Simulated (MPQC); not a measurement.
**[NH3]+ (SMILES [NH3+]): ROPBE0-1/3/6-31++G(d,p) (Cartesian functions)**

What is the energy difference between two shapes of [NH3]+ at ROPBE0-1/3/6-31++G** (Cartesian functions)? 

The results are computed with MPQC 2.3.1.

8 further runs of the same task are left out: 3 that didn't finish, 5 set aside as unsound or not needed.

## 1. The structure to begin with

[NH3]+: 4 atoms, total charge +1, spin state doublet. As SMILES, `[NH3+]`. The shape is that of a GFN2-xTB optimisation.

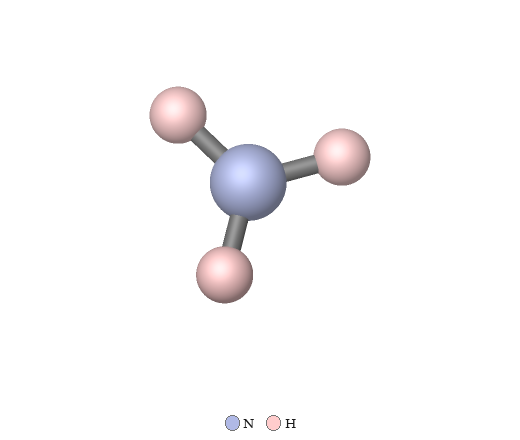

The structure, seen from a chosen angle (nitrogen light blue, hydrogen pink).

## 2. A single-point energy at ROPBE0-1/3/6-31++G(d,p) (Cartesian functions)

Input file mol.in:

```
% H3N
molecule<Molecule>: (
    symmetry = auto
    unit = angstrom
    { atoms geometry } = {
        N  [ 0.000140      -0.000820      -0.000330 ]
        H  [ 0.510700      -0.238750       0.859300 ]
        H  [ -0.995460      -0.239520      -0.089810 ]
        H  [ 0.484620       0.479080      -0.769160 ]
    }
)
basis<GaussianBasisSet>: (
    name = "6-31++G**"
    molecule = $:molecule
)
mpqc: (
    checkpoint = no
    savestate = no
    restart = no
    do_energy = yes
    do_gradient = no
    optimize = no
    mole<HSOSKS>: (
        molecule = $:molecule
        basis = $:basis
        total_charge = 1
        multiplicity = 2
        memory = 1000000000
        print_evals = yes
        print_npa = yes
        maxiter = 60
        functional<SumDenFunctional>: (
            a0 = 0.3333333333
            coefs = [ 0.6666666667 1 ]
            funcs: [ <PBEXFunctional>: () <PBECFunctional>: () ]
        )
        integrator<RadialAngularIntegrator>: ( grid = coarse )
        guess_wavefunction<HSOSHF>: (
            molecule = $:molecule
            total_charge = 1
            multiplicity = 2
            memory = 1000000000
            value_accuracy = 1e-3
            basis<GaussianBasisSet>: (
                name = "STO-3G"
                molecule = $:molecule
            )
        )
    )
)
```

Run with:

```bash
mpqc -o mol.out mol.in
```

The log of the run, shortened:

```text
MPQC: Massively Parallel Quantum Chemistry
[...]
      HSOSSCF::init: total charge = 1
[...]
      iter     1 energy =  -55.0849441837 delta = 5.21739e-01
[...]
  Integrated electron density error = -0.000150157228
  iter     1 energy =  -56.0713209486 delta = 9.66313e-02
  Integrated electron density error = 0.000005567193
  iter     2 energy =  -56.1271235545 delta = 1.22339e-02
[...]
  Integrated electron density error = 0.000006447439
  iter     5 energy =  -56.1288306109 delta = 1.78392e-04
  Integrated electron density error = 0.000006419864
  iter     6 energy =  -56.1288311657 delta = 4.34191e-05
  Integrated electron density error = 0.000006419712
  iter     7 energy =  -56.1288311712 delta = 6.82431e-06
  Integrated electron density error = 0.000006419759
  iter     8 energy =  -56.1288311715 delta = 1.55326e-06
[...]
  LUMO is     6   A =  -0.218734
  total scf energy =  -56.1288311715
Value of the MolecularEnergy:  -56.1288311715
[...]
        symmetry = c1
[...]
        nbasis = 37
[...]
```

It took 2.7 s on 1 thread of Intel Xeon at 2.50GHz (Skylake/Cascade Lake), shared host.

## 3. The distorted shape

Input file mol.in:

```
molecule<Molecule>: (
   symmetry = auto
   unit = angstrom
   { atoms geometry } = {
      N  [ 0.030423 -0.035855 -0.049782 ]
      H  [ 0.329850 -0.308430 0.873725 ]
      H  [ -1.037616 -0.218317 -0.098326 ]
      H  [ 0.513676 0.493110 -0.759843 ]
   }
)
basis<GaussianBasisSet>: (
   name = "6-31++G**"
   molecule = $:molecule
)
mpqc: (
   checkpoint = no
   savestate = no
   restart = no
   do_energy = yes
   do_gradient = no
   optimize = no
   mole<HSOSKS>: (
      molecule = $:molecule
      basis = $:basis
      total_charge = 1
      multiplicity = 2
      memory = 1000000000
      print_evals = yes
      print_npa = yes
      maxiter = 60
      functional<SumDenFunctional>: (
         a0 = 0.3333333333
         coefs = [ 0.6666666667 1 ]
         funcs: [ <PBEXFunctional>: () <PBECFunctional>: () ]
      )
      integrator<RadialAngularIntegrator>: ( grid = coarse )
      guess_wavefunction<HSOSHF>: (
         molecule = $:molecule
         total_charge = 1
         multiplicity = 2
         memory = 1000000000
         value_accuracy = 1e-3
         basis<GaussianBasisSet>: (
            name = "STO-3G"
            molecule = $:molecule
         )
      )
   )
)
```

Run with:

```bash
mpqc mol.in > mol.out
```

The log of the run, shortened:

```text
MPQC: Massively Parallel Quantum Chemistry
[...]
      HSOSSCF::init: total charge = 1
[...]
      iter     1 energy =  -55.0704416192 delta = 5.23290e-01
[...]
  Integrated electron density error = 0.000056693931
  iter     1 energy =  -56.0635102340 delta = 9.67347e-02
  Integrated electron density error = 0.000007473346
  iter     2 energy =  -56.1191982228 delta = 1.20600e-02
[...]
  Integrated electron density error = 0.000008784011
  iter     5 energy =  -56.1208991833 delta = 1.85315e-04
  Integrated electron density error = 0.000008775464
  iter     6 energy =  -56.1208998676 delta = 4.63796e-05
  Integrated electron density error = 0.000008776712
  iter     7 energy =  -56.1208998838 delta = 9.56013e-06
  Integrated electron density error = 0.000008776803
  iter     8 energy =  -56.1208998854 delta = 2.41423e-06
[...]
  LUMO is     6   A =  -0.222106
  total scf energy =  -56.1208998854
Value of the MolecularEnergy:  -56.1208998854
[...]
        symmetry = c1
[...]
        nbasis = 37
[...]
```

Run time: 2.4 s. Hardware: 1 thread of Intel Xeon at 2.50GHz (Skylake/Cascade Lake), shared host.

## 4. Results

At ROPBE0-1/3/6-31++G** (Cartesian functions):

| quantity | value |
| --- | --- |
| first shape: total energy | -56.12883 Eh |
| distorted shape: total energy | -56.12090 Eh |
| energy change with the atoms displaced | 0.216 eV |

**Reading.** With the atoms displaced the energy rises by 0.22 eV (20.8 kJ/mol). The first shape isn't relaxed at this level, so the change isn't measured from a minimum.
